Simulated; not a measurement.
# Atomic motion in the optical modes of AlGa₂As₃

AlGa₂As₃ (space group I4̄m2, No. 119). The arrows show how the atoms move in three of the vibrations at the zone centre; half a period later all arrows turn round. Modes computed with LDA by linear response (a plane-wave cutoff of 420 eV and 8 × 8 × 8 k-points), at the computed lattice constants.

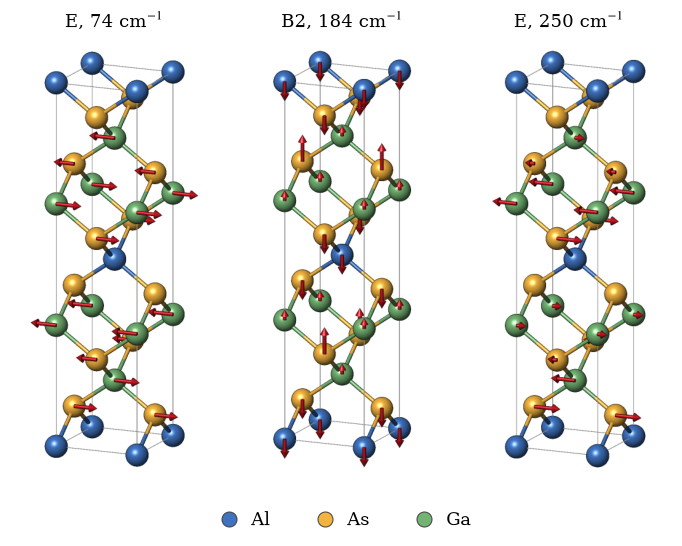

- The E mode at 74 cm⁻¹ is twofold, so the motion can also point elsewhere; in it only As and Ga atoms move. It is seen in Raman scattering.
- The B2 mode at 184 cm⁻¹: As has 81 % of the kinetic energy. It absorbs infrared light.
- The E mode at 250 cm⁻¹ is twofold, so the motion can also point elsewhere; in it As has 55 % of the kinetic energy. It is active in infrared absorption and Raman scattering.
- For polar vibrations these are the transverse frequencies; the longitudinal partner, which the crystal's own electric field lifts, lies higher.

This is a hypothetical crystal: its structure was drawn up for calculations, not measured.

The run (DFPT phonons and Raman tensors, LDA, AlGa2As3, 6 atoms, k-mesh 8×8×8, cutoff 420 eV) took 51 min on 4 threads of Arm Neoverse V1, shared host.
